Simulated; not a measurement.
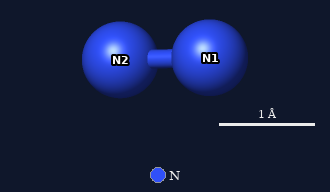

**Figure 1.** The input geometry (ball-and-stick view, seen at an oblique angle; atoms are numbered from 1 in the order of the input). Bond lengths as drawn: N–N 1.10 Å.

# N2: single-point calculation

System: N2.
Method: wB97M-V/def2-TZVPP, RKS.

The geometry was optimised with wB97X-V/def2-SVP.

## Input
```yaml
crystal:
  periodic: [false, false, false]
  atoms:
    - {symbol: "N", position_ang: [-0.507339, 0.992767, -0.166469]}
    - {symbol: "N", position_ang: [-0.012761, 0.025033, -0.004231]}
basis:
  gaussian: {orbitals: def2-TZVPP}
hamiltonian: {xc: {name: wB97M-V}}
```

Machine: 1 thread of Arm Neoverse V2, 24 GiB of memory available, shared host.

Launch command:
```bash
dft run job.yaml --threads 1 --pin off --max-ram 3480MiB --events-out events.jsonl --progress --plain --runs-dir runs
```

## Log
```
Functional definition: wB97M-V
  name "wB97M-V"
  parameter omega = 0.3/bohr
  parameter cx = 0.15
  parameter cx01 = 1.007
  parameter cx10 = 0.259
  parameter css00 = 0.443
  parameter css04 = -1.437
  parameter css10 = -4.535
  parameter css20 = -3.390
  parameter css43 = 4.278
  parameter cos00 = 1.000
  parameter cos10 = 1.358
  parameter cos20 = 2.924
  parameter cos21 = -8.812
  parameter cos60 = -1.390
  parameter cos61 = 9.142
  parameter b = 6.0
  parameter c = 0.01
  gx(w, u) = 1 - cx + cx01*u + cx10*w
  gss(w, u) = css00 + css04*u^4 + css10*w + css20*w^2 + css43*w^4*u^3
  gos(w, u) = cos00 + cos10*w + (cos20 + cos21*u)*w^2 + (cos60 + cos61*u)*w^6
  exchange = spin_sum(e_x_unif_sr(omega)*gx(b97_w, b97_u_x)) + cx*exact_x_sr(omega) + exact_x_lr(omega)
  correlation = spin_sum(e_c_pw_mod_same_spin*gss(b97_w, b97_u_same))
      + integral(e_c_pw_mod_opposite_spin*gos(b97_w_opposite, b97_u_opposite)) + vv10(b, c)
310 factors; their error is unknown
60 factors; integrals over basis functions are off by at most 1.2e-4 eV
mean field evaluation 1: about -2980.6114 eV, gradient 1.6e1 eV
mean field evaluation 2: about -2980.9783 eV, gradient 6.4e0 eV
mean field evaluation 4: about -2981.0470 eV, gradient 8.5e-2 eV
mean field evaluation 8: about -2981.0537 eV, gradient 2.8e-4 eV
mean field -2981.05370630 eV, -109.5517030759 hartree, gradient 2.1e-5 eV, S^2 0.000000; 0 other end points of the search recorded, 0 dependent functions left out
reference -2981.05372660 eV, -109.5517038217 hartree; 7, 7 occupied and 55, 55 virtual orbitals, 310 factors
Total energy: -2981.05372660 eV, -109.5517038217 hartree
```

## Summary

```tsv
quantity	value
outcome	converged
total energy	−109.551704 hartree
basis functions	62
SCF solution under orbital rotations	stable
wall time	1.1 s
peak memory	0.092 GiB
```
